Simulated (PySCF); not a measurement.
**Excited-state calculation, with input and output: BSi$_{2}$NH$_{8}$O$_{2}$**

- system: BSi$_{2}$NH$_{8}$O$_{2}$, SMILES OB(O)N([SiH3])[SiH3]
- method: TDA PBE0/IGLO-II, vertical, IEF-PCM dichloromethane (non-equilibrium linear response), core orbitals frozen in the response (PySCF 2.14.0)

The geometry comes from this level: GFN2-xTB. It belongs to a series of runs on one base structure; here: solvent dichloromethane; PBE0/IGLO-II; 1 states, TDA.

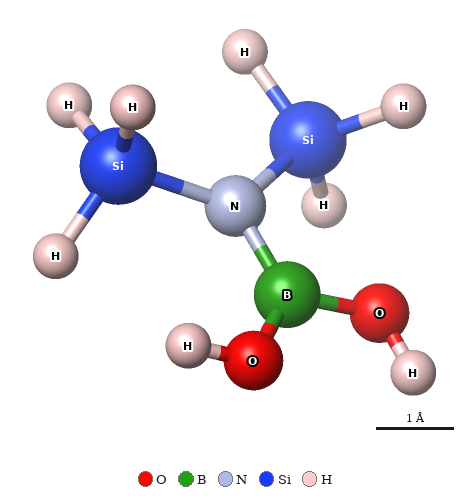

*The input geometry (ball-and-stick view, seen at a tilt).*

Input:
```
{"job": {"kind": "uv", "xc": "PBE0", "basis": "IGLO-II", "solvent": "dichloromethane", "nstates": 1, "ntriplets": 2, "tda": true}, "charge": 0, "multiplicity": 1}
O     -1.637803     1.439528     0.239099
B     -0.306488     1.195855     0.089490
O      0.544272     2.260139     0.089974
N      0.054670    -0.178798    -0.048469
Si    -1.348016    -1.232871     0.063488
Si     1.691472    -0.727564    -0.214804
H     -1.865543     2.365603     0.328453
H      1.469968     2.056455    -0.021128
H     -2.263895    -0.928615    -1.033847
H     -0.800469    -2.584956    -0.079385
H     -1.970394    -1.071729     1.376528
H      2.323799    -0.827130     1.109384
H      2.442883     0.249680    -1.022246
H      1.664867    -2.016069    -0.898702
```

The first line tells a small driver script what to run in PySCF; the rest is the geometry in Å.

Machine: 1 CPU thread, shared host.

Run as:
```bash
OMP_NUM_THREADS=1 python <driver script> task.json out
```

What the program printed:
```
coarse grid: 12528 points
cycle   1  E = -813.3957396739  dE =  6.125e-01  |g| = 9.325e-01  |ddm| = 2.800e+00
cycle   2  E = -813.2666262991  dE =  1.291e-01  |g| = 1.262e+00  |ddm| = 1.163e+00
cycle   3  E = -813.5441818370  dE = -2.776e-01  |g| = 4.968e-02  |ddm| = 7.182e-01
cycle   4  E = -813.5445408559  dE = -3.590e-04  |g| = 1.486e-02  |ddm| = 3.069e-02
cycle   5  E = -813.5445575836  dE = -1.673e-05  |g| = 8.593e-03  |ddm| = 1.045e-02
cycle   6  E = -813.5445695213  dE = -1.194e-05  |g| = 1.027e-03  |ddm| = 4.401e-03
cycle   7  E = -813.5445696950  dE = -1.736e-07  |g| = 2.848e-04  |ddm| = 9.263e-04
final grid: 111448 points
cycle   8  E = -813.5709074371  dE = -7.118e-05  |g| = 7.103e-03  |ddm| = 1.744e-02
cycle   9  E = -813.5708962157  dE =  1.122e-05  |g| = 1.031e-02  |ddm| = 8.263e-03
cycle  10  E = -813.5709152211  dE = -1.901e-05  |g| = 6.965e-04  |ddm| = 5.428e-03
cycle  11  E = -813.5709153059  dE = -8.480e-08  |g| = 3.242e-04  |ddm| = 5.838e-04
cycle  12  E = -813.5709153246  dE = -1.868e-08  |g| = 5.639e-05  |ddm| = 1.782e-04
cycle  13  E = -813.5709153251  dE = -5.180e-10  |g| = 1.300e-05  |ddm| = 4.095e-05
```

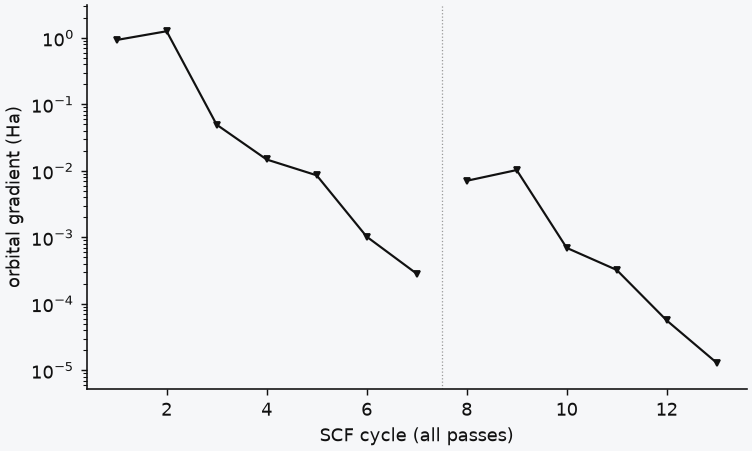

*Convergence of the self-consistent field: orbital gradient against the SCF cycle. The dotted line marks the change from a coarse to the final integration grid.*

The first 7 cycles use a coarse grid, the final grid takes over at cycle 8, and the field converges after 13 cycles in all.

```
converged SCF energy = -813.5709153251

Static polarisability (au): isotropic 88.965, principal 77.531 93.260 96.104

Singlet excitations
state   eV       nm        f      main configurations
  1   6.5890    188.2   0.00056   H->L 0.98

Triplet excitations (Tamm-Dancoff, eV): 6.3131 7.1762
```

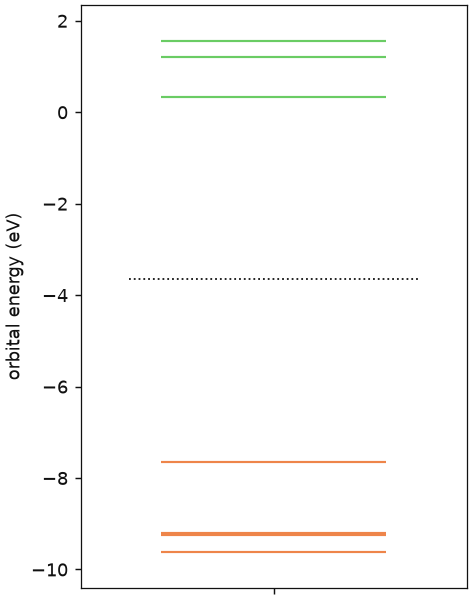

*Orbital energies near the frontier; the dotted line parts filled from empty levels, and levels within 0.02 eV of each other stand side by side.*

Highest filled −7.65 eV, lowest empty 0.34 eV, 7.99 eV apart.

Key numbers:

```json
{"quantity": "outcome", "value": "converged"}
{"quantity": "total energy", "value": "−813.570915 hartree"}
{"quantity": "HOMO", "value": "−7.65 eV"}
{"quantity": "LUMO", "value": "0.34 eV"}
{"quantity": "dipole moment", "value": "1.45 D"}
{"quantity": "mean polarisability", "value": "88.96 a.u."}
{"quantity": "lowest singlet excitation", "value": "6.59 eV"}
{"quantity": "wall time", "value": "18 s"}
{"quantity": "peak memory", "value": "0.9 GiB"}
```

Notes:

Settings chosen away from the usual ones: solvent dichloromethane; PBE0/IGLO-II; 1 states, TDA.

Hardware: one thread of Arm Neoverse V1. The machine was shared with other jobs.
